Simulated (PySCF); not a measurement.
## What a change does: NMR shielding calculation on C₄H₈OSi

System: C₄H₈OSi.
Method of run 1: GIAO PBE0/6-31G* NMR shielding, non-relativistic, gas phase (PySCF 2.14.0).

The geometry comes from this level: PBE0-D3(BJ)/def2-SVP. Text and figures count atoms from 1; the logs count them from 0 in places.

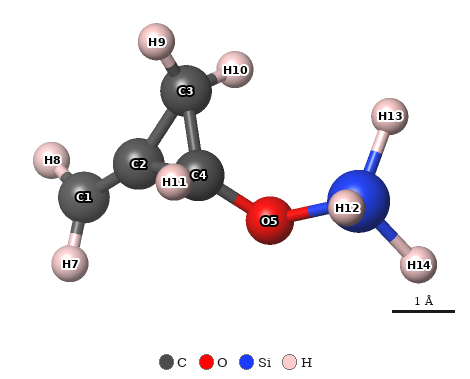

Fig. 1: The input geometry (ball-and-stick view, seen at a tilt; atoms are numbered from 1 in the order of the input).

**Input, run 1**
```
{"job": {"kind": "nmr", "xc": "PBE0", "basis": "6-31G*", "pop": true}, "charge": 0, "multiplicity": 1}
C      2.244691     0.746325     0.141831
C      1.148255     0.066503     0.432984
C      0.453980    -1.224458     0.514247
C     -0.258540     0.092298     0.820554
O     -1.195203     0.605484    -0.063763
Si    -2.773890     0.056077    -0.097227
H      2.256922     1.839063     0.186419
H      3.166074     0.238819    -0.158973
H      0.659208    -1.914959     1.340736
H      0.202150    -1.712637    -0.434749
H     -0.483903     0.282939     1.881340
H     -3.411649     0.215321     1.247231
H     -2.831576    -1.387708    -0.482784
H     -3.479523     0.888190    -1.106986
```

The first line tells a small driver script what to run in PySCF; the rest is the geometry in Å.

Launched with:
```bash
OMP_NUM_THREADS=1 python <driver script> task.json out
```

Hardware: 1 CPU thread, shared host.

**Output (run 1)**
```
coarse grid: 12016 points
cycle   1  E = -521.4522706240  dE =  7.676e-01  |g| = 6.359e-01  |ddm| = 3.418e+00
cycle   2  E = -521.3436064557  dE =  1.087e-01  |g| = 9.838e-01  |ddm| = 1.474e+00
cycle   3  E = -521.5344939048  dE = -1.909e-01  |g| = 9.906e-02  |ddm| = 9.893e-01
cycle   4  E = -521.5364611278  dE = -1.967e-03  |g| = 3.477e-02  |ddm| = 1.299e-01
cycle   5  E = -521.5367675940  dE = -3.065e-04  |g| = 6.674e-03  |ddm| = 4.275e-02
cycle   6  E = -521.5367773314  dE = -9.737e-06  |g| = 2.509e-03  |ddm| = 9.707e-03
final grid: 110944 points
cycle   7  E = -521.4766131530  dE = -1.508e-05  |g| = 7.181e-03  |ddm| = 1.979e-02
cycle   8  E = -521.4766012854  dE =  1.187e-05  |g| = 1.054e-02  |ddm| = 1.506e-02
cycle   9  E = -521.4766246061  dE = -2.332e-05  |g| = 1.060e-03  |ddm| = 9.349e-03
cycle  10  E = -521.4766248866  dE = -2.804e-07  |g| = 1.175e-04  |ddm| = 1.184e-03
cycle  11  E = -521.4766248879  dE = -1.310e-09  |g| = 9.414e-05  |ddm| = 1.976e-04
cycle  12  E = -521.4766248900  dE = -2.110e-09  |g| = 1.900e-05  |ddm| = 9.030e-05
cycle  13  E = -521.4766248901  dE = -9.447e-11  |g| = 3.185e-06  |ddm| = 2.166e-05
converged SCF energy = -521.4766248901

GIAO shielding tensors (ppm)
atom      isotropic    diamagn.    paramagn.     s11        s22        s33       span
  0 C       87.476     263.244    -175.768     -6.609     91.628    177.410    184.020
  1 C       64.950     251.908    -186.958    -20.291     18.515    196.627    216.918
  2 C      180.220     258.114     -77.894    152.549    171.003    217.109     64.559
  3 C      145.874     246.499    -100.625    106.009    123.174    208.440    102.431
  4 O      310.277     391.120     -80.843    261.694    325.974    343.163     81.469
  5 Si     422.771     880.654    -457.882    382.141    388.285    497.887    115.747
  6 H       26.057      31.635      -5.578     23.680     24.552     29.939      6.259
  7 H       26.324      30.151      -3.827     24.067     24.862     30.042      5.975
  8 H       30.738      30.040       0.698     26.348     26.857     39.010     12.662
  9 H       30.782      31.799      -1.017     26.974     28.195     37.177     10.203
 10 H       28.270      29.358      -1.088     23.089     27.311     34.410     11.320
 11 H       26.806      28.315      -1.509     23.835     25.001     31.582      7.747
 12 H       26.856      29.201      -2.344     23.219     25.899     31.451      8.232
 13 H       26.966      28.796      -1.830     23.662     25.112     32.124      8.462
```

For run 2 the input was changed thus:
```diff
-"basis": "6-31G*"
+"basis": "aug-cc-pVDZ"
```

What does this change do to the results?

The total energy of run 2 is 29.9 kcal/mol lower, which measures the change of settings and not a stability. The HOMO goes from −7.33 to −7.56 eV. The LUMO goes from 0.05 to −0.52 eV. The dipole moment goes from 1.07 to 1.01 D. Of all shieldings, the largest change is that of Si6, by +23.3 ppm. Diffuse functions give room to the loosely bound empty orbitals, which lowers the LUMO. The SCF takes 14 iterations against 13. The basis functions go from 104 to 214.

**Output (run 2)**
```
coarse grid: 12016 points
cycle   1  E = -521.4328437810  dE =  7.975e-01  |g| = 6.254e-01  |ddm| = 1.058e+01
cycle   2  E = -521.3057972775  dE =  1.270e-01  |g| = 1.021e+00  |ddm| = 2.881e+00
cycle   3  E = -521.5109832355  dE = -2.052e-01  |g| = 1.029e-01  |ddm| = 1.575e+00
cycle   4  E = -521.5130559262  dE = -2.073e-03  |g| = 3.965e-02  |ddm| = 3.125e-01
cycle   5  E = -521.5134547546  dE = -3.988e-04  |g| = 7.975e-03  |ddm| = 1.181e-01
cycle   6  E = -521.5134684220  dE = -1.367e-05  |g| = 3.412e-03  |ddm| = 2.677e-02
cycle   7  E = -521.5134712273  dE = -2.805e-06  |g| = 9.628e-04  |ddm| = 7.618e-03
final grid: 110944 points
cycle   8  E = -521.5242074232  dE = -1.866e-05  |g| = 8.464e-03  |ddm| = 2.130e-01
cycle   9  E = -521.5241892511  dE =  1.817e-05  |g| = 1.266e-02  |ddm| = 4.824e-02
cycle  10  E = -521.5242234361  dE = -3.418e-05  |g| = 1.508e-03  |ddm| = 2.329e-02
cycle  11  E = -521.5242239985  dE = -5.624e-07  |g| = 1.235e-04  |ddm| = 3.938e-03
cycle  12  E = -521.5242240002  dE = -1.677e-09  |g| = 1.074e-04  |ddm| = 5.454e-04
cycle  13  E = -521.5242240030  dE = -2.795e-09  |g| = 2.392e-05  |ddm| = 2.411e-04
cycle  14  E = -521.5242240031  dE = -1.342e-10  |g| = 5.921e-06  |ddm| = 6.670e-05
converged SCF energy = -521.5242240031

GIAO shielding tensors (ppm)
atom      isotropic    diamagn.    paramagn.     s11        s22        s33       span
  0 C       87.097     244.932    -157.836    -11.438     92.347    180.381    191.819
  1 C       58.586     209.009    -150.423    -29.370      7.574    197.554    226.924
  2 C      181.090     238.920     -57.830    153.872    172.240    217.156     63.284
  3 C      145.859     232.718     -86.859    104.287    123.076    210.213    105.926
  4 O      309.600     383.931     -74.331    266.055    314.260    348.486     82.432
  5 Si     446.043     888.058    -442.015    400.427    407.305    530.397    129.971
  6 H       25.285      36.674     -11.389     22.787     23.927     29.139      6.352
  7 H       25.561      35.255      -9.695     23.268     24.207     29.207      5.939
  8 H       29.990      33.043      -3.053     25.589     25.913     38.470     12.881
  9 H       30.148      33.483      -3.335     26.416     27.365     36.661     10.245
 10 H       27.576      32.535      -4.959     22.404     26.550     33.773     11.370
 11 H       26.299      26.204       0.096     23.230     24.459     31.208      7.978
 12 H       26.359      27.297      -0.939     22.773     25.310     30.993      8.220
 13 H       26.465      27.207      -0.742     23.053     24.672     31.670      8.618
```

**The two runs side by side**

| quantity | run 1 | run 2 |
| --- | --- | --- |
| outcome | converged | converged |
| total energy (hartree) | −521.476625 | −521.524224 |
| HOMO (eV) | −7.33 | −7.56 |
| LUMO (eV) | 0.05 | −0.52 |
| dipole moment (D) | 1.07 | 1.01 |
| shielding of C2 (ppm) | 65.0 | 58.6 |
| shielding of C3 (ppm) | 180.2 | 181.1 |
| shielding of Si6 (ppm) | 422.8 | 446.0 |
| shielding of H7 (ppm) | 26.1 | 25.3 |
| shielding of H8 (ppm) | 26.3 | 25.6 |
| shielding of H9 (ppm) | 30.7 | 30.0 |
| shielding of H11 (ppm) | 28.3 | 27.6 |
| SCF iterations | 13 | 14 |
| basis functions | 104 | 214 |
| wall time (shared host) | 18 s | 52 s |

Hardware used for the timed runs behind this: one thread of Arm Neoverse N1. The machines were shared with other jobs.
